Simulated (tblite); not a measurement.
CF3 (charge −1): geometry relaxation

The run: geometry relaxation of CF3, charge −1. Method and program: GFN2-xTB geometry optimisation, gas phase (tblite 0.8.0).

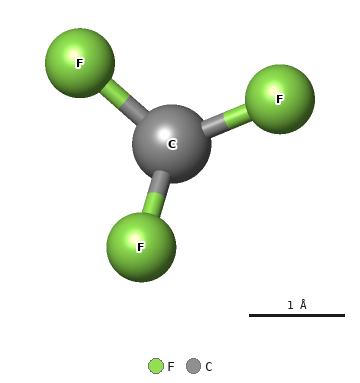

*The starting structure (ball-and-stick view, seen at a tilt).*

## Key numbers

| quantity | value |
| --- | --- |
| outcome | converged |
| total energy | −449.4986 eV |
| hardware | 1 CPU thread, shared host |
| peak memory | 0.55 GiB |

## The input
```
{"job": {"kind": "relax", "xc": "GFN2-xTB", "basis": "xTB"}, "charge": -1, "multiplicity": 1}
F     -0.194800     1.230100    -0.106200
C      0.002200     0.010500     0.258700
F     -0.940900    -0.807200    -0.081700
F      1.174400    -0.414300    -0.162200
```

The first line tells a small driver script what to run in tblite; the rest is the geometry in Å.

Command:
```bash
OMP_NUM_THREADS=1 python <driver script> task.json out
```

## Output
```
step      E/eV     max force
  0    -447.83347   10.392
  1    -449.39952    1.321
  2    -449.44351    0.721
  3    -449.49166    0.400
  4    -449.49696    0.222
  5    -449.49837    0.048
  6    -449.49843    0.038
  7    -449.49858    0.009
```

## Trajectory as extended XYZ (Å, eV, eV/Å), 8 frames, from step=0 to step=7
```
4
Properties=species:S:1:pos:R:3:forces:R:3 step=0 energy=-447.83347
F    -0.1948    1.2301   -0.1062   -1.2460   5.8100  -3.5990
C     0.0022    0.0105    0.2587    1.2780  -0.5560  10.2980
F    -0.9409   -0.8072   -0.0817   -4.4670  -3.5710  -3.4290
F     1.1744   -0.4143   -0.1622    4.4350  -1.6840  -3.2710
4
Properties=species:S:1:pos:R:3:forces:R:3 step=1 energy=-449.39952
F    -0.2126    1.3131   -0.1576   -0.0160  -0.6830  -0.4210
C     0.0205    0.0025    0.4059    0.0730   0.0680   1.3170
F    -1.0047   -0.8582   -0.1307    0.4380   0.4850  -0.4780
F     1.2377   -0.4383   -0.2089   -0.4950   0.1310  -0.4190
4
Properties=species:S:1:pos:R:3:forces:R:3 step=2 energy=-449.44351
F    -0.2131    1.3042   -0.1646    0.0020  -0.6780  -0.2130
C     0.0218    0.0034    0.4275    0.0530   0.0370   0.6660
F    -0.9991   -0.8518   -0.1385    0.4610   0.4930  -0.2540
F     1.2314   -0.4367   -0.2158   -0.5160   0.1490  -0.1980
4
Properties=species:S:1:pos:R:3:forces:R:3 step=3 energy=-449.49166
F    -0.2137    1.2752   -0.1779   -0.0030  -0.3480   0.1190
C     0.0251    0.0050    0.4685   -0.0020  -0.0130  -0.3710
F    -0.9798   -0.8305   -0.1537    0.2580   0.2830   0.1160
F     1.2094   -0.4307   -0.2283   -0.2530   0.0780   0.1370
4
Properties=species:S:1:pos:R:3:forces:R:3 step=4 energy=-449.49696
F    -0.2139    1.2673   -0.1779   -0.0260  -0.1480   0.0690
C     0.0255    0.0050    0.4686   -0.0010  -0.0150  -0.2210
F    -0.9743   -0.8242   -0.1540    0.1060   0.1440   0.0720
F     1.2037   -0.4291   -0.2280   -0.0800   0.0190   0.0800
4
Properties=species:S:1:pos:R:3:forces:R:3 step=5 energy=-449.49837
F    -0.2146    1.2628   -0.1769   -0.0400   0.0010  -0.0040
C     0.0256    0.0048    0.4653    0.0090  -0.0080   0.0050
F    -0.9711   -0.8200   -0.1530   -0.0110   0.0310  -0.0020
F     1.2011   -0.4285   -0.2267    0.0420  -0.0240   0.0010
4
Properties=species:S:1:pos:R:3:forces:R:3 step=6 energy=-449.49843
F    -0.2152    1.2628   -0.1769   -0.0330  -0.0020  -0.0030
C     0.0257    0.0046    0.4652    0.0090  -0.0050   0.0050
F    -0.9712   -0.8196   -0.1530   -0.0090   0.0270  -0.0030
F     1.2017   -0.4288   -0.2267    0.0330  -0.0190   0.0010
4
Properties=species:S:1:pos:R:3:forces:R:3 step=7 energy=-449.49858
F    -0.2181    1.2621   -0.1770   -0.0020  -0.0040   0.0020
C     0.0265    0.0042    0.4651    0.0070   0.0060   0.0000
F    -0.9716   -0.8169   -0.1531   -0.0040  -0.0020  -0.0030
F     1.2042   -0.4303   -0.2264   -0.0020  -0.0010   0.0010
```

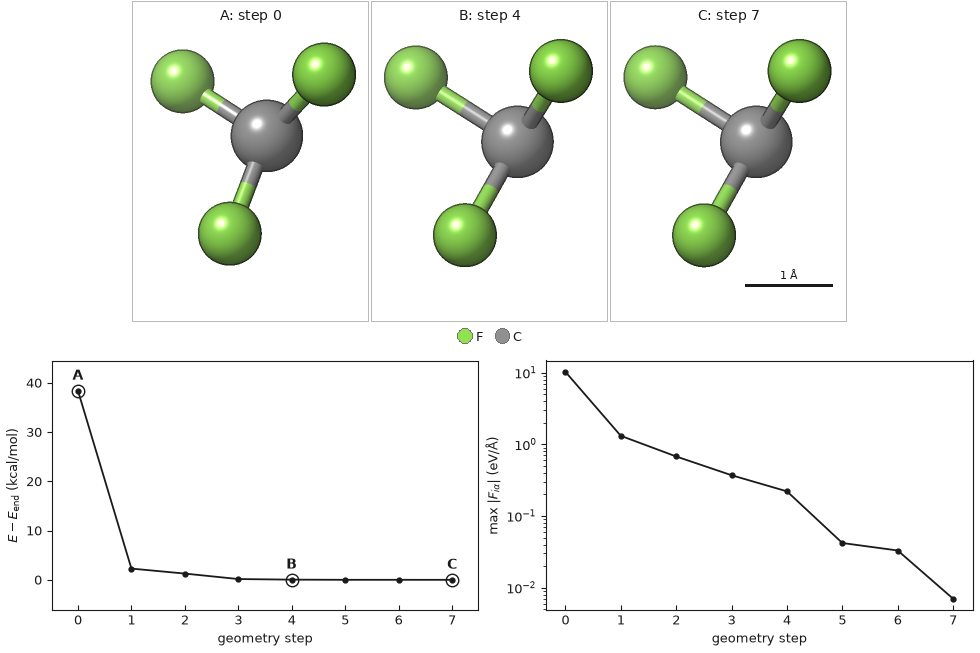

*Frames of the relaxation (ball-and-stick view, seen at a tilt) above the curves, on which the letters mark them (steps are counted from 0).*

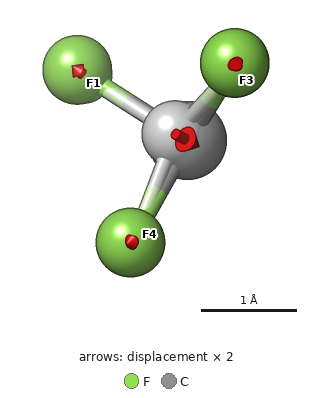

*Start (faint) and end (solid) with the displacements as red arrows, magnified 2 times (ball-and-stick view, seen at a tilt). The two geometries are laid on each other by the best rigid fit.*

The largest move after the best rigid fit is that of C2, 0.21 Å. Largest moves by element: C 0.21 Å, F 0.08 Å. Among the contacts that change: C2–F3 1.294 → 1.433 Å, C2–F4 1.316 → 1.433 Å. Among the angles that change: F1–C2–F3 114.4° → 101.0°, F1–C2–F4 110.6° → 101.0°. After 7 geometry steps the energy has fallen by 38.4 kcal/mol. Largest force component: 10 eV/Å at the start, 0.007 eV/Å at the end. (Atoms are counted from 1 in the order of the input.)

Timing: the GFN2-xTB geometry optimisation behind this (4 atoms in its input) took 0.03 s (wall time) on one thread of AMD EPYC 7B13. The machine was shared with other jobs, which can slow a run.
